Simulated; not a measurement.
# Zn2GeO3: what a guessed cell relaxes into, part 3 of 3

The task: take a trial cell of Zn2GeO3 to zero force and stress.

DFT PBE, scalar-relativistic, plane waves, PAW. Earlier steps stand in the parts before.

### 4 Coarse relaxation, continued

The end of the coarse run is made exact in the group found at a tolerance of 0.06 Å and reduced to its primitive cell.

The input, input.yaml:

```yaml
crystal:
  lattice:
    - [5.1782165635, 0.0, 0.0]
    - [-2.5891082817, 4.4844670903, 0.0]
    - [0.0, 0.0, 3.7240051265]
  atoms:
    - { symbol: Zn, position: [0.3333333333, 0.6666666667, 0.0] }
    - { symbol: Zn, position: [0.6666666667, 0.3333333333, 0.0] }
    - { symbol: Ge, position: [0.0, 0.0, 0.5] }
    - { symbol: O, position: [0.0, 0.0, 0.0] }
    - { symbol: O, position: [0.3333333333, 0.6666666667, 0.5] }
    - { symbol: O, position: [0.6666666667, 0.3333333333, 0.5] }
basis:
  ecutwfc: 420
kpoints:
  mp_grid: { grid: [6, 6, 6] }
hamiltonian:
  xc: pbe
scf:
  occupations: { method: gaussian, width: 0.1 }
  lower_state_search: "off"
output:
  forces: true
  stress: true
  eigenvalues: true
relax:
  adjacent_minimum: "off"
  f_tol: 0.04
  max_steps: 70
  cell: { stress_tol: 0.4 }
```

Started as:

```bash
$ dft run input.yaml --threads 1 --pin off --max-ram 2560MiB --backend cpu --events-out ev --progress --plain --runs-dir out
```

Standard output (excerpt; [...] marks lines left out):

```text
[...]
relax step   3: F+E_penalty+E_count = -12631.23230082 eV  Δ(F+E_penalty+E_count) = -4.039e-3 eV  max|allowed force component| = 2.082e-17 eV/Å  Δτ_max = 0.0000 Å  P = -0.024 GPa  Ω = 87.668 Å³  stress off target by 3.06e-1 GPa  SCF on the basis re-selected at this cell (its energy is not [...]
SCF converged after 6 iterations
Free energy (F): -12631.232301 eV
[...]
E sigma→0 (E₀):  -12631.229106 eV
[...]
    - { symbol: Zn, position: [0.6666666666666667, 0.33333333333333326, -3.136891932392203e-36] }
    - { symbol: Ge, position: [-1.1616130516110813e-36, -2.5052232775977593e-35, 0.5000000000000001] }
    - { symbol: O, position: [-1.8636210737341282e-36, 1.0736671189689482e-35, 1.4943726683292358e-35] }
    - { symbol: O, position: [0.3333333333333333, 0.6666666666666666, 0.5000000000000001] }
    - { symbol: O, position: [0.6666666666666667, 0.33333333333333326, 0.5000000000000001] }
```

Run time: 11 s. Hardware: 1 thread of Intel Xeon Platinum 8488C (Sapphire Rapids), shared host; peak memory 0.46 GiB.

### 5 Final relaxation

The end of the coarse run is made exact in the group found at a tolerance of 0.06 Å and reduced to its primitive cell.

The input, input.yaml:

```yaml
crystal:
  lattice:
    - [5.2119040742, 0.0, 0.0]
    - [-2.6059520371, 4.5136413303, 0.0]
    - [0.0, 0.0, 3.7266206792]
  atoms:
    - { symbol: Zn, position: [0.3333333333, 0.6666666667, 0.0] }
    - { symbol: Zn, position: [0.6666666667, 0.3333333333, 0.0] }
    - { symbol: Ge, position: [0.0, 0.0, 0.5] }
    - { symbol: O, position: [0.0, 0.0, 0.0] }
    - { symbol: O, position: [0.3333333333, 0.6666666667, 0.5] }
    - { symbol: O, position: [0.6666666667, 0.3333333333, 0.5] }
basis:
  ecutwfc: 420
kpoints:
  mp_grid: { grid: [12, 12, 10] }
hamiltonian:
  xc: pbe
scf:
  occupations: { method: gaussian, width: 0.1 }
output:
  forces: true
  stress: true
  eigenvalues: true
relax:
  adjacent_minimum: "off"
  f_tol: 0.01
  max_steps: 80
  cell: { stress_tol: 0.05 }
```

Started as:

```bash
$ dft run input.yaml --threads 1 --pin off --max-ram 2560MiB --backend cpu --events-out ev --progress --plain --runs-dir out
```

Standard output:

```text
Warning: RAYON_NUM_THREADS=1 ignored (pool sized by the plan → 1); use --threads N
[... 10 set-up lines as earlier in the session ...]
Crystal: 6 atoms, lattice volume = 87.668 Å³
Basis set: ecut = 420 eV, 1723 PW (Γ), exchange–correlation on 72×72×50 points (8 copies of the dense FFT grid, shifted against one another)
Bands: 34, of which v1, the nominal top of the filled ones, is band 28 counted from 1 (27 counted from 0)
[... 1 set-up line as earlier in the session ...]
Space group: P6/mmm (ITA 191), of the structure as read, at distance tolerance 4.4e-5 Å
k-points: 114 of 1440
[... 10 set-up lines as earlier in the session ...]
SCF iter   1: F=—  HF=-12631.256769 eV  |F-HF|=—  |Δ(HF+E_count)|=         —  Δρ=7.23e-3  dr2=6.46e-2  ethr=1.77e-3  ⟨swp⟩=5.5  Hψ=16316  notcnv=0
preconditioner: auto → Kerker (q_TF=auto, 2.532 Å⁻¹)  [metal: Δε(μ)=0.023 eV  Ē_g=13.732 eV  σ=0.100 eV  W_gap=0.13  n_scr=26 (ndim 8)  ℏωp=29.7 eV  f_vac=0.000  D(μ)=1.13/eV (n_scr^D=6)]
SCF iter   2: F=—  HF=-12631.249248 eV  |F-HF|=—  |Δ(HF+E_count)|=   7.52e-3  Δρ=3.06e-3  dr2=1.79e-2  ethr=1.15e-4  ⟨swp⟩=1.0  Hψ=4788  notcnv=0  defer=2
SCF iter   3: F=—  HF=-12631.246938 eV  |F-HF|=—  |Δ(HF+E_count)|=   2.31e-3  Δρ=1.31e-3  dr2=3.28e-3  ethr=3.19e-5  ⟨swp⟩=2.1  Hψ=5832  notcnv=0  defer=2
SCF iter   4: F=—  HF=-12631.246149 eV  |F-HF|=—  |Δ(HF+E_count)|=   7.89e-4  Δρ=6.38e-4  dr2=7.37e-4  ethr=5.85e-6  ⟨swp⟩=2.0  Hψ=4886  notcnv=0  defer=2
SCF iter   5: F=—  HF=-12631.245945 eV  |F-HF|=—  |Δ(HF+E_count)|=   2.04e-4  Δρ=2.02e-4  dr2=4.73e-5  ethr=1.32e-6  ⟨swp⟩=2.0  Hψ=6237  notcnv=0  defer=2
SCF iter   6: F=—  HF=-12631.245659 eV  |F-HF|=—  |Δ(HF+E_count)|=   2.86e-4  Δρ=1.39e-4  dr2=1.68e-5  ethr=8.45e-8  ⟨swp⟩=2.0  Hψ=6850  notcnv=0  defer=2
SCF iter   7: F=—  HF=-12631.245659 eV  |F-HF|=—  |Δ(HF+E_count)|=   7.72e-7  Δρ=4.37e-5  dr2=2.22e-6  ethr=3.00e-8  ⟨swp⟩=2.4  Hψ=7028  notcnv=0  defer=2
SCF iter   8: F=—  HF=-12631.245660 eV  |F-HF|=—  |Δ(HF+E_count)|=   4.83e-7  Δρ=1.43e-5  dr2=2.37e-7  ethr=3.96e-9  ⟨swp⟩=2.0  Hψ=6904  notcnv=0  defer=2
SCF iter   9: F=-12631.245660 eV  HF=-12631.245660 eV  |F-HF|=6.10e-9  |Δ(HF+E_count)|=   3.45e-8  Δρ=3.89e-6  dr2=1.57e-8  ethr=1.79e-10  ⟨swp⟩=8.0  Hψ=14765  notcnv=0
SCF 1 converged in 9 iterations: F = -12631.245660 eV  dr2 = 1.57e-8
relax step   1: F+E_penalty+E_count = -12631.24565981 eV  Δ(F+E_penalty+E_count) = +0.000e0 eV  max|allowed force component| = 9.637e-18 eV/Å  Δτ_max = 0.0000 Å  P = -0.440 GPa  Ω = 87.668 Å³  (9 SCF iters, dr2 threshold 1.00e-7 eV, accepted)
Crystal: 6 atoms, lattice volume = 86.451 Å³
Basis set: ecut = 420 eV, 1711 PW (Γ), exchange–correlation on 72×72×50 points (8 copies of the dense FFT grid, shifted against one another)
[... 2 set-up lines as earlier in the session ...]
iter 1 solved again at ethr=1.09e-6 eV; its pass at ethr=3.10e-3 eV (dr2=6.08e-4 eV) is discarded
SCF iter   1: F=—  HF=-12631.251344 eV  |F-HF|=—  |Δ(HF+E_count)|=         —  Δρ=7.77e-4  dr2=5.41e-4  ethr=1.09e-6  ⟨swp⟩=1.1  Hψ=17509  notcnv=0
preconditioner: auto → Kerker (q_TF=auto, 2.538 Å⁻¹)  [metal: Δε(μ)=0.050 eV  Ē_g=13.781 eV  σ=0.100 eV  W_gap=0.27  n_scr=26 (ndim 8)  ℏωp=29.9 eV  f_vac=0.000  D(μ)=1.07/eV (n_scr^D=6)]
SCF iter   2: F=—  HF=-12631.250977 eV  |F-HF|=—  |Δ(HF+E_count)|=   3.68e-4  Δρ=3.58e-4  dr2=1.19e-4  ethr=9.66e-7  ⟨swp⟩=2.2  Hψ=5233  notcnv=0
SCF iter   3: F=—  HF=-12631.250958 eV  |F-HF|=—  |Δ(HF+E_count)|=   1.84e-5  Δρ=1.74e-4  dr2=3.29e-5  ethr=2.13e-7  ⟨swp⟩=2.0  Hψ=5035  notcnv=0
SCF iter   4: F=—  HF=-12631.250952 eV  |F-HF|=—  |Δ(HF+E_count)|=   6.61e-6  Δρ=7.23e-5  dr2=4.55e-6  ethr=5.87e-8  ⟨swp⟩=2.0  Hψ=5787  notcnv=0
iter 5 did not close the SCF: its close was put off for the readings that it lacked (scf_convergence_deferred on its scf_iter line)
SCF iter   5: F=-12631.250952 eV  HF=-12631.250952 eV  |F-HF|=2.42e-7  |Δ(HF+E_count)|=   7.15e-7  Δρ=2.28e-5  dr2=4.70e-7  ethr=8.12e-9  ⟨swp⟩=2.0  Hψ=7029  notcnv=0
SCF iter   6: F=-12631.250952 eV  HF=-12631.250952 eV  |F-HF|=9.62e-8  |Δ(HF+E_count)|=   7.39e-9  Δρ=9.98e-6  dr2=1.12e-7  ethr=8.40e-10  ⟨swp⟩=2.2  Hψ=14375  notcnv=0
SCF 2 converged in 6 iterations: F = -12631.250952 eV  dr2 = 1.12e-7
relax step   2: F+E_penalty+E_count = -12631.25095227 eV  Δ(F+E_penalty+E_count) = -5.292e-3 eV  max|allowed force component| = 4.086e-17 eV/Å  Δτ_max = 0.0000 Å  P = +0.174 GPa  Ω = 86.451 Å³  energy of the carried Pulay correction = +3.696e-3 eV  (6 SCF iters, dr2 threshold 6.00e-7 eV, accepted)
Crystal: 6 atoms, lattice volume = 86.314 Å³
iter 1 solved again at ethr=6.10e-8 eV; its pass at ethr=3.10e-3 eV (dr2=3.41e-5 eV) is discarded
SCF iter   1: F=—  HF=-12631.251816 eV  |F-HF|=—  |Δ(HF+E_count)|=         —  Δρ=2.05e-4  dr2=3.51e-5  ethr=6.10e-8  ⟨swp⟩=2.0  Hψ=17129  notcnv=0
preconditioner: auto → Kerker (q_TF=auto, 2.538 Å⁻¹)  [metal: Δε(μ)=0.051 eV  Ē_g=13.776 eV  σ=0.100 eV  W_gap=0.27  n_scr=26 (ndim 8)  ℏωp=29.9 eV  f_vac=0.000  D(μ)=1.08/eV (n_scr^D=6)]
SCF iter   2: F=—  HF=-12631.251536 eV  |F-HF|=—  |Δ(HF+E_count)|=   2.80e-4  Δρ=8.19e-5  dr2=6.91e-6  ethr=6.10e-8  ⟨swp⟩=2.0  Hψ=6187  notcnv=0
SCF iter   3: F=—  HF=-12631.251535 eV  |F-HF|=—  |Δ(HF+E_count)|=   1.18e-6  Δρ=3.35e-5  dr2=1.03e-6  ethr=1.23e-8  ⟨swp⟩=2.0  Hψ=5832  notcnv=0
iter 4 did not close the SCF: its close was put off for the readings that it lacked (scf_convergence_deferred on its scf_iter line)
SCF iter   4: F=-12631.251535 eV  HF=-12631.251535 eV  |F-HF|=1.33e-7  |Δ(HF+E_count)|=   2.59e-7  Δρ=1.41e-5  dr2=2.58e-7  ethr=1.85e-9  ⟨swp⟩=2.0  Hψ=5298  notcnv=0
iter 5 did not close the SCF: its close was put off for the readings that it lacked (scf_convergence_deferred on its scf_iter line)
SCF iter   5: F=-12631.251535 eV  HF=-12631.251535 eV  |F-HF|=2.20e-8  |Δ(HF+E_count)|=   3.95e-8  Δρ=5.10e-6  dr2=4.00e-8  ethr=4.61e-10  ⟨swp⟩=2.0  Hψ=5940  notcnv=0
SCF iter   6: F=-12631.251535 eV  HF=-12631.251535 eV  |F-HF|=6.92e-9  |Δ(HF+E_count)|=   3.13e-9  Δρ=2.73e-6  dr2=8.76e-9  ethr=7.14e-11  ⟨swp⟩=1.4  Hψ=11314  notcnv=0
SCF 3 converged in 6 iterations: F = -12631.251535 eV  dr2 = 8.76e-9
relax step   3: F+E_penalty+E_count = -12631.25153468 eV  Δ(F+E_penalty+E_count) = -5.824e-4 eV  max|allowed force component| = 7.826e-17 eV/Å  Δτ_max = 0.0000 Å  P = +0.165 GPa  Ω = 86.314 Å³  energy of the carried Pulay correction = +4.136e-3 eV  (6 SCF iters, dr2 threshold 6.00e-7 eV, accepted)
[... 12 lines left out ...]
relax step   4: F+E_penalty+E_count = -12631.25268765 eV  Δ(F+E_penalty+E_count) = -1.153e-3 eV  max|allowed force component| = 4.086e-17 eV/Å  Δτ_max = 0.0000 Å  P = -0.014 GPa  Ω = 86.042 Å³  energy of the carried Pulay correction = +5.047e-3 eV  (6 SCF iters, dr2 threshold 6.00e-7 eV, accepted)
[... 12 lines left out ...]
relax step   5: F+E_penalty+E_count = -12631.24821570 eV  Δ(F+E_penalty+E_count) = +4.472e-3 eV  max|allowed force component| = 3.739e-17 eV/Å  Δτ_max = 0.0000 Å  P = -0.099 GPa  Ω = 86.042 Å³  stress off target by 1.18e-1 GPa  SCF on the basis re-selected at this cell (its energy is not comparable with the rows above)  (8 SCF iters)
[... 11 lines left out ...]
relax step   6: F+E_penalty+E_count = -12631.25008188 eV  Δ(F+E_penalty+E_count) = -1.866e-3 eV  max|allowed force component| = 5.937e-17 eV/Å  Δτ_max = 0.0000 Å  P = -0.004 GPa  Ω = 85.512 Å³  energy of the carried Pulay correction = +1.646e-3 eV  (6 SCF iters, dr2 threshold 3.49e-8 eV, accepted)
iter 1 solved again at ethr=2.67e-8 eV; its pass at ethr=3.10e-3 eV (dr2=1.50e-5 eV) is discarded
SCF iter   1: F=—  HF=-12631.248760 eV  |F-HF|=—  |Δ(HF+E_count)|=         —  Δρ=4.93e-5  dr2=3.31e-7  ethr=2.67e-8  ⟨swp⟩=2.7  Hψ=24766  notcnv=0
preconditioner: auto → Kerker (q_TF=auto, 2.542 Å⁻¹)  [metal: Δε(μ)=0.044 eV  Ē_g=13.786 eV  σ=0.100 eV  W_gap=0.24  n_scr=26 (ndim 8)  ℏωp=30.0 eV  f_vac=0.000  D(μ)=1.13/eV (n_scr^D=6)]
SCF iter   2: F=—  HF=-12631.248509 eV  |F-HF|=—  |Δ(HF+E_count)|=   2.51e-4  Δρ=3.03e-5  dr2=2.07e-7  ethr=5.90e-10  ⟨swp⟩=3.0  Hψ=7461  notcnv=0
SCF iter   3: F=—  HF=-12631.248509 eV  |F-HF|=—  |Δ(HF+E_count)|=   1.29e-7  Δρ=1.24e-5  dr2=3.38e-8  ethr=3.70e-10  ⟨swp⟩=2.6  Hψ=6816  notcnv=0
SCF iter   4: F=—  HF=-12631.248509 eV  |F-HF|=—  |Δ(HF+E_count)|=   3.65e-8  Δρ=5.87e-6  dr2=1.21e-8  ethr=6.03e-11  ⟨swp⟩=2.3  Hψ=6646  notcnv=0
SCF iter   5: F=—  HF=-12631.248509 eV  |F-HF|=—  |Δ(HF+E_count)|=   3.92e-9  Δρ=1.54e-6  dr2=1.66e-9  ethr=2.15e-11  ⟨swp⟩=2.0  Hψ=6286  notcnv=0
SCF iter   6: F=—  HF=-12631.248509 eV  |F-HF|=—  |Δ(HF+E_count)|=  5.75e-10  Δρ=6.19e-7  dr2=5.64e-10  ethr=2.96e-12  ⟨swp⟩=2.7  Hψ=6910  notcnv=0
SCF iter   7: F=—  HF=-12631.248509 eV  |F-HF|=—  |Δ(HF+E_count)|=  4.18e-11  Δρ=2.27e-7  dr2=8.11e-11  ethr=1.01e-12  ⟨swp⟩=2.0  Hψ=6480  notcnv=0
SCF iter   8: F=-12631.248509 eV  HF=-12631.248509 eV  |F-HF|=7.28e-12  |Δ(HF+E_count)|=  9.09e-12  Δρ=1.14e-7  dr2=1.01e-11  ethr=1.00e-12  ⟨swp⟩=4.0  Hψ=13575  notcnv=0
SCF 7 converged in 8 iterations: F = -12631.248509 eV  dr2 = 1.01e-11
relax step   7: F+E_penalty+E_count = -12631.24850914 eV  Δ(F+E_penalty+E_count) = +1.573e-3 eV  max|allowed force component| = 8.712e-17 eV/Å  Δτ_max = 0.0000 Å  P = -0.019 GPa  Ω = 85.512 Å³  stress off target by 3.16e-2 GPa  SCF on the basis re-selected at this cell (its energy is not comparable with the rows above)  (8 SCF iters)
basis re-selected at this cell: Δ(F+E_penalty+E_count) = +1.573e-3 eV, ΔP = -0.015 GPa vs the last step (what re-selecting the basis moved, of the pressure what is left beyond the Pulay correction that the steps carried, after the strain that the cell walked since its last selection, with what the two solves' SCF thresholds leave and, on support functions, any second-order correction that the steps lacked; it is no measure of the basis error at this ecutwfc). This SCF's stress stands 3.16e-2 GPa from its target on what of the cell is left free (relax.cell.stress_tol is 5.00e-2 GPa) and its largest allowed force component is 8.71e-17 eV/Å (relax.f_tol is 1.00e-2 eV/Å): within both
SCF converged after 8 iterations
Free energy (F): -12631.248509 eV
Harris-Foulkes:  -12631.248509 eV  (|F-HF|=7.28e-12)
Internal energy: -12631.242855 eV  (E = F + TS)
E sigma→0 (E₀):  -12631.245682 eV
Entropy (-TS):   -0.005654 eV (-0.942 meV/atom)
Fermi energy:    7.919889 eV
--- Per-component energies (eV) ---
  E_band       = -173.702891
  E_kinetic    = 888.105173
  E_local      = -6815.359495  (includes V_loc(G=0)·N_el)
  E_nonlocal   = 1788.660302
  E_hartree    = 2806.509496
  E_xc         = -566.721701
  E_vxc        = -444.532135  (∫ρ·V_xc dr)
  E_paw        = -6144.076188  (= ΣΔE_a)
  E_vpaw       = -1203.602246  (= ΣTr[D̂ρ^β])
  E_aug_tail   = 0.006427  (compensation charges beyond the density's cutoff)
  E_ewald      = -4588.366869
  E_smearing   = -0.005654  (= −TS)
  E_closure    = 0.000000  (closes the sum)
  Σ components = -12631.248509   (vs F -12631.248509, Δ=0.00e0)
--- Forces (eV/Å), atoms counted from 1 ---
  atom   1  Zn     0.00000000    -0.00000000    -0.00000000
  atom   2  Zn     0.00000000     0.00000000     0.00000000
  atom   3  Ge    -0.00000000     0.00000000     0.00000000
  atom   4  O      0.00000000     0.00000000     0.00000000
  atom   5  O      0.00000000    -0.00000000     0.00000000
  atom   6  O      0.00000000     0.00000000    -0.00000000
  max |Σ_I F_I| component: 4.63e-18 eV/Å
--- Stress (GPa, compression-positive) ---
       -0.031616      -0.000000      -0.000000
       -0.000000      -0.031616      -0.000000
       -0.000000      -0.000000       0.006429
  P = ⅓ Tr σ = -0.0189 GPa (-0.189 kbar)
--- Band table (eV; the first three rows and the last of 114) ---
  k-point 0: bands = ["-18.0194", "-17.8381", "-17.8381", "-17.7490", "-17.7490", "-11.9213", "-10.8731", "-10.4782", "0.0868", "0.1018", "0.1018", "0.1360", "0.1360", "0.3130", "0.3162", "0.3162", "0.4494", "0.4494", "1.0595", "2.5134", "2.5377", "2.5377", "2.5626", "3.0822", "3.5813", "3.5813", "5.3484", "5.3484", "6.1918", "10.9638", "10.9638", "11.6116", "11.6116", "11.6884"]
  k-point 1: bands = ["-18.0032", "-17.8381", "-17.8381", "-17.7500", "-17.7500", "-11.9182", "-10.8511", "-10.4428", "-0.5230", "0.1071", "0.1071", "0.1343", "0.1343", "0.2733", "0.2733", "0.3294", "0.4214", "0.4214", "0.7470", "1.9981", "2.6098", "2.6098", "3.2512", "3.4205", "3.6943", "3.6943", "5.3690", "5.3690", "6.7472", "10.8137", "10.8137", "11.4603", "11.4603", "11.9816"]
  k-point 2: bands = ["-17.9605", "-17.8380", "-17.8380", "-17.7525", "-17.7525", "-11.9131", "-10.7887", "-10.3473", "-1.3893", "-0.0599", "0.0945", "0.1158", "0.1158", "0.1206", "0.1206", "0.1841", "0.1841", "0.3517", "0.3517", "1.5470", "2.8105", "2.8105", "3.5370", "3.9940", "3.9940", "4.7824", "5.4080", "5.4080", "7.9652", "10.4283", "10.4283", "11.0550", "11.0550", "12.7828"]
  k-point 113: bands = ["-17.8443", "-17.8378", "-17.8378", "-17.7592", "-17.7592", "-11.9093", "-10.3275", "-10.3275", "-2.9396", "-1.2729", "-1.2729", "-0.0151", "0.0188", "0.0320", "0.0320", "0.1670", "0.1670", "0.2420", "0.4280", "1.7534", "1.7534", "4.1884", "4.1884", "4.6659", "4.9152", "4.9152", "6.1488", "8.6555", "8.7278", "9.3478", "9.3478", "10.9234", "10.9234", "15.1435"]
--- Relaxed structure (5 steps of the walk, 5 accepted, 2 SCFs on fresh bases) ---
  F+E_penalty+E_count = -12631.24850914 eV   max|allowed force component| = 8.712e-17 eV/Å   (the final SCF, on the basis selected at the relaxed cell)
  cell:  # Å, volume = 85.5123 Å³
    - [5.141411360742193, 0.0, 0.0]
    - [-2.5707056803710966, 4.452592849708657, 0.0]
    - [0.0, 0.0, 3.735365274476364]
  atoms:
    - { symbol: Zn, position: [0.33333333333333326, 0.6666666666666665, 0.0] }
    - { symbol: Zn, position: [0.6666666666666665, 0.33333333333333326, 0.0] }
    - { symbol: Ge, position: [-2.068241835842588e-33, -4.432844955049578e-34, 0.5000000000000001] }
    - { symbol: O, position: [-1.998590022491099e-33, -4.1483843162228665e-34, 0.0] }
    - { symbol: O, position: [0.33333333333333326, 0.6666666666666665, 0.5000000000000001] }
    - { symbol: O, position: [0.6666666666666665, 0.33333333333333326, 0.5000000000000001] }
```

It took 94 s on 1 thread of Intel Xeon Platinum 8488C (Sapphire Rapids), shared host; peak memory 0.62 GiB.

The steps of the relaxation:

```
step  E - E(step 1) (eV/cell)  largest force component (eV/Å)  pressure (GPa)  volume (Å³)
   1                   0.0000                          0.0000           -0.44        87.67
   2                  -0.0053                          0.0000            0.17        86.45
   3                  -0.0059                          0.0000            0.16        86.31
   4                  -0.0070                          0.0000           -0.01        86.04
   5                  -0.0026                          0.0000           -0.10        86.04
   6                  -0.0044                          0.0000            0.00        85.51
   7                  -0.0028                          0.0000           -0.02        85.51
```

Step 1 is the start. Steps 5, 7 each repeat the geometry before them on a plane-wave basis chosen anew, so the energy can jump there without any move.

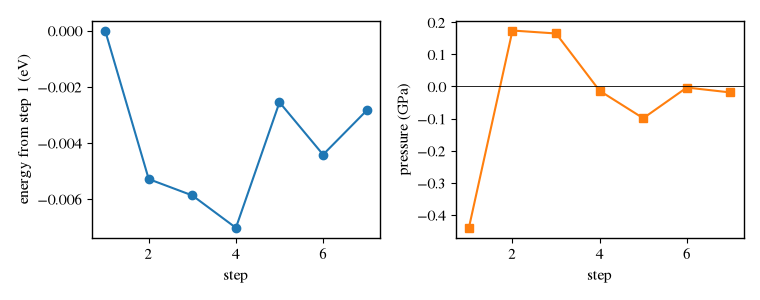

Energy and pressure along the relaxation.

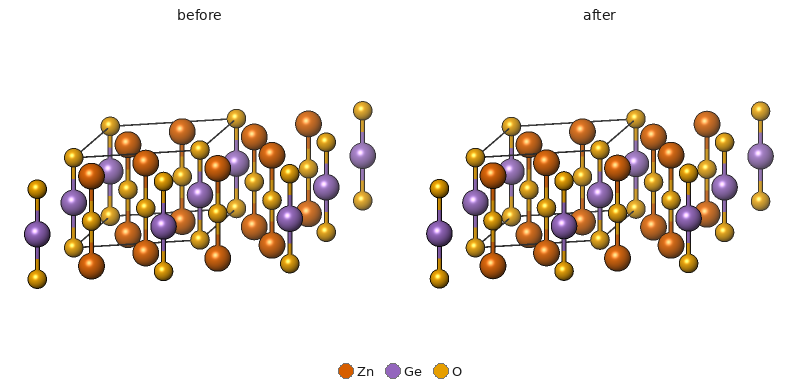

Before and after, at one scale. The change is too small to see at this scale.

|  | before | after | change |
| --- | --- | --- | --- |
| a (Å) | 5.212 | 5.141 | -1.4 % |
| b (Å) | 5.212 | 5.141 | -1.4 % |
| c (Å) | 3.727 | 3.735 | +0.2 % |
| volume (Å³/atom) | 14.61 | 14.25 | -2.5 % |
| shortest distance (Å) | 1.863 | 1.868 | +0.2 % |
| space group (0.01 Å) | P6/mmm | P6/mmm | same |

The run keeps the 24 symmetry operations of the start, so it could not have lowered the symmetry.

### 6 Summary of results

The summary covers parts 1 to 3. Changes of volume or cell count from the first structure of part 1.

| quantity | value |
| --- | --- |
| symmetry at the end (tolerance 0.05 Å) | space group P6/mmm (No. 191) |
| conventional cell | a = 5.141 Å, b = 5.141 Å, c = 3.735 Å, α = 90.00°, β = 90.00°, γ = 120.00° |
| volume | 14.25 Å³/atom |
| energy over the elements (uncorrected; H, N, O, F and Cl as molecules) | -0.55 eV/atom |
| gap on the mesh | none (metal) |

In words: The space group P6/mmm (No. 191) is kept, and the volume per atom grows by 16.4 % from the first guess. A negative formation energy is needed for stability but isn't enough; other structures and compounds were not set against it here. No finished test with a distortion of lower symmetry is shown, so the end may be a saddle point.
